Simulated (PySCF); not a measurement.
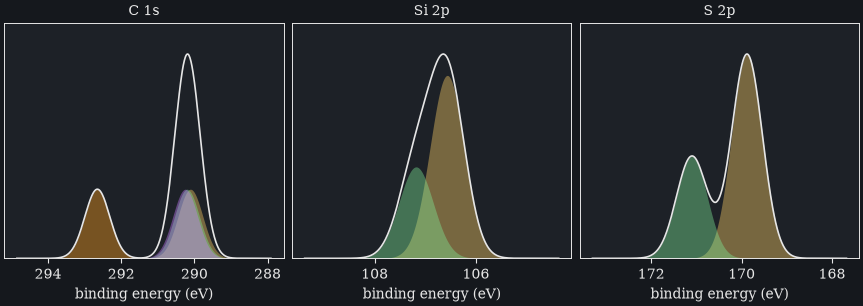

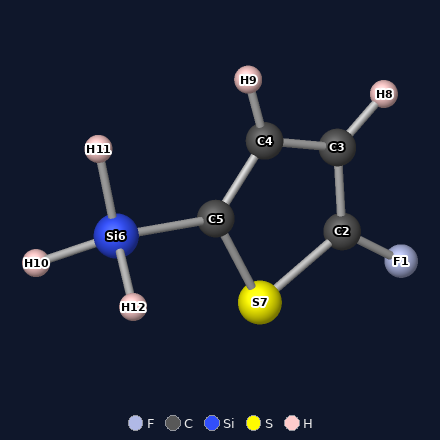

Simulated XPS of C₄H₅FSSi, SMILES Fc1ccc([SiH3])s1. Vertical core-electron binding energies by ΔSCF (PBE0, pcX-2 on the ionised atom, pcseg-1 elsewhere, spin-free X2C; PySCF 2.14.0, at a PBE0-D3(BJ)/def2-SVP geometry (no frequency check)), gas phase, against the vacuum level. One atom of each kind was ionised; within a panel, areas follow the number of like atoms and 2j + 1 (2p levels are split by first-order spin-orbit coupling, an approximation), each panel is scaled alone, Gaussians of 0.8 eV full width. Only the regions named are shown. Lines closer than the width merge in the curve.

**Assign the components.**

```csv
level,atoms,binding energy (eV)
C 1s,C2,292.7
C 1s,C4,290.3
C 1s,C3,290.2
C 1s,C5,290.1
Si 2p1/2,Si6,107.2
Si 2p3/2,Si6,106.6
S 2p1/2,S7,171.1
S 2p3/2,S7,169.9
```

**How large is the chemical shift across the C 1s region?**

2.5 eV, from C5 at 290.1 eV to C2 at 292.7 eV.

The PySCF run behind this (12 atoms in its input) took 65 s on one thread of Intel Xeon 6975P-C, with a peak memory of 0.84 GiB. The host was shared with other jobs, which can slow a run.
